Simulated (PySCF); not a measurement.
**H3Sb (SbH3): CCSDT/SBKJC (core potential)**

What is the vertical ionisation energy of H3Sb (SbH3) at CCSDT/SBKJC (core potential)? The job is set up through a Python script.

The results are computed with PySCF 2.14.0.

## Step 1: The system as given

H3Sb has 4 atoms, charge 0, and is taken as a singlet. SMILES: `[H][Sb]([H])[H]`. The shape comes from GFN2-xTB, which is rough for such elements, and wasn't checked as a minimum.

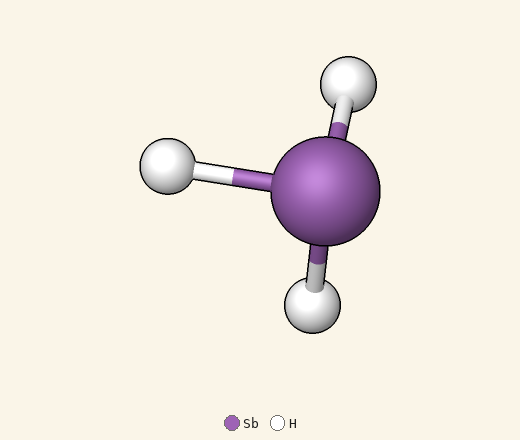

Viewed from a chosen angle; antimony purple, hydrogen white.

## Step 2: A single-point energy at CCSDT/SBKJC (core potential)

File geometry.xyz:

```xyz
4

Sb    -0.005390     0.006960     0.745310
H      1.362810    -0.030960    -0.238400
H     -0.656650     1.191140    -0.261420
H     -0.700770    -1.167140    -0.245490
```

File input.py:

```python
from pyscf import gto, cc

mol = gto.M(
    atom='geometry.xyz',
    spin=0,
    basis='sbkjc',
    ecp={'Sb': 'sbkjc'},
    max_memory=1860,
    verbose=3,
)

calc0 = mol.RHF()
calc0.conv_tol = 1e-10
calc0.kernel()
if not calc0.converged:
    calc0 = calc0.newton().run(calc0.mo_coeff, calc0.mo_occ)

mycc = cc.CCSDT(calc0)
mycc.kernel()
e_final = mycc.e_tot
print('E = %.10f Eh' % e_final)
```

Started as:

```console
$ OMP_NUM_THREADS=1 python input.py
```

Log:

```text
converged SCF energy = -6.96387390566858
_make_eris_incore_RCCSDT

WARN: A large `blksize` is being used, which may cause large memory consumption
      for storing contraction intermediates. If memory is sufficient, consider using
      `pyscf.cc.rccsdt_highm.RCCSDT` instead.

WARN: A large `blksize_oovv` is being used, which may cause large memory consumption
      for storing contraction intermediates. If memory is sufficient, consider using
      `pyscf.cc.rccsdt_highm.RCCSDT` instead.

WARN: A large `blksize_oooo` is being used, which may cause large memory consumption
      for storing contraction intermediates. If memory is sufficient, consider using
      `pyscf.cc.rccsdt_highm.RCCSDT` instead.

RCCSDT converged
E(RCCSDT) = -7.037447181341748   E_corr = -0.07357327567317273
E_corr(same-spin) = -0.00231500494021652
E_corr(oppo-spin) = -0.0712582707329562
E = -7.0374471813 Eh
```

Wall time 0.76 s (1 thread of Arm Neoverse V2, shared host); peak memory 0.12 GiB.

## Step 3: The doublet cation, same level

File input.py:

```python
from pyscf import gto, cc

molecule = gto.Mole()
molecule.atom = 'Sb -0.005390 0.006960 0.745310; H 1.362810 -0.030960 -0.238400; H -0.656650 1.191140 -0.261420; H -0.700770 -1.167140 -0.245490'
molecule.max_memory = 1860
molecule.charge = 1
molecule.verbose = 3
molecule.basis = 'sbkjc'
molecule.spin = 1
molecule.ecp = {'Sb': 'sbkjc'}
molecule.build()

mf = molecule.UHF()
mf.conv_tol = 1e-10
mf.kernel()
if not mf.converged:
    mf = mf.newton().run(mf.mo_coeff, mf.mo_occ)

mycc = cc.CCSDT(mf)
mycc.kernel()
energy = mycc.e_tot
print(f'total energy: {energy:.8f} hartree')
```

Started as:

```console
$ OMP_NUM_THREADS=1 python input.py
```

Log:

```text
converged SCF energy = -6.62243679931824  <S^2> = 0.75126777  2S+1 = 2.0012674
_make_eris_incore_UCCSDT

WARN: A large `blksize_v_aaa` is being used, which may cause large memory consumption
      for storing contraction intermediates. If memory is sufficient, consider using
      `pyscf.cc.uccsdt_highm.UCCSDT` instead.

WARN: A large `blksize_v_aab` is being used, which may cause large memory consumption
      for storing contraction intermediates. If memory is sufficient, consider using
      `pyscf.cc.uccsdt_highm.UCCSDT` instead.

UCCSDT converged
E(UCCSDT) = -6.693023985573178   E_corr = -0.0705871862549417
E_corr(same-spin) = -0.0017571959507411
E_corr(oppo-spin) = -0.0688299903042006
total energy: -6.69302399 hartree
```

Run time: 1.2 s. Hardware: 1 thread of Arm Neoverse V2, shared host; peak memory 0.12 GiB.

## Step 4: Results

Level: CCSDT/SBKJC (core potential).

```
                                                                  quantity        value
                                                singlet H3Sb: total energy  -7.03745 Eh
                        singlet H3Sb: dipole moment (Hartree–Fock density)       0.28 D
                         singlet H3Sb: HOMO energy (Hartree–Fock orbitals)     -9.88 eV
                         singlet H3Sb: LUMO energy (Hartree–Fock orbitals)      2.92 eV
                       singlet H3Sb: HOMO–LUMO gap (Hartree–Fock orbitals)     12.81 eV
                                          singlet H3Sb: correlation energy    -73.6 mEh
                                               singlet H3Sb: T1 diagnostic        0.011
                                              doublet cation: total energy  -6.69302 Eh
doublet cation: HOMO energy (Hartree–Fock orbitals) (highest over α and β)    -18.82 eV
 doublet cation: LUMO energy (Hartree–Fock orbitals) (lowest over α and β)     -8.74 eV
                                        doublet cation: correlation energy    -70.6 mEh
                                                      doublet cation: ⟨S²⟩        0.751
                                             doublet cation: T1 diagnostic        0.008
                        vertical ionisation energy (to the doublet cation)     9.372 eV
```

The vertical ionisation energy comes to 9.37 eV (904 kJ/mol). Mulliken charges (doublet cation) of the mean-field density run from +0.02 on H4 to +0.93 on Sb1.
